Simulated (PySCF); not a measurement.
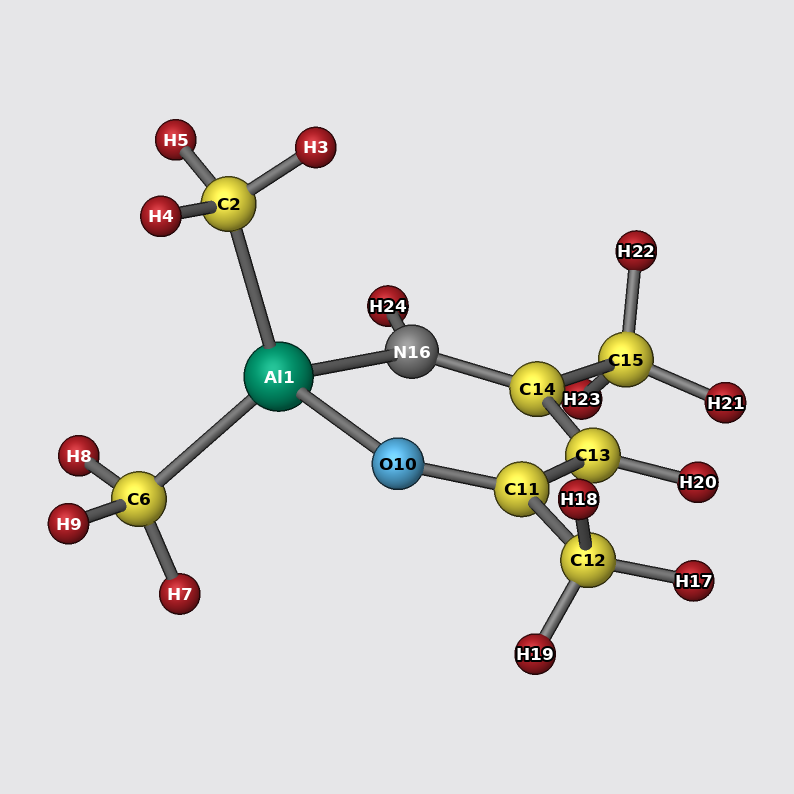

The questions are on Hirshfeld charges. The geometry was computed by an optimisation with PBE0-D3(BJ)/def2-SVP. No frequency run is at hand to confirm it as a minimum. Level of theory: PBE0/pcSseg-1 (pcSseg-2 on Al), gas phase (PySCF 2.14.0).

**Which atom carries the highest charge (most positive or least negative)?**

Al1 (0.47 e).

**And the lowest?**

C2, C6 (−0.30 e).

List the Hirshfeld charges.

```
atom  value (e)
 Al1       0.47
  C2      −0.30
  H3       0.02
  H4       0.02
  H5       0.02
  C6      −0.30
  H7       0.02
  H8       0.02
  H9       0.02
 O10      −0.21
 C11       0.15
 C12      −0.12
 C13      −0.13
 C14       0.11
 C15      −0.11
 N16      −0.19
 H17       0.05
 H18       0.06
 H19       0.06
 H20       0.04
 H21       0.05
 H22       0.06
 H23       0.06
 H24       0.13
```

Time and hardware: the PBE0/pcSseg-1 Al:pcSseg-2 NMR shielding run behind this (24 atoms in its input) needed 58 s on 2 threads of Intel Xeon Platinum 8375C, with a peak memory of 2.2 GiB. The host was shared with other jobs, which can slow a run.
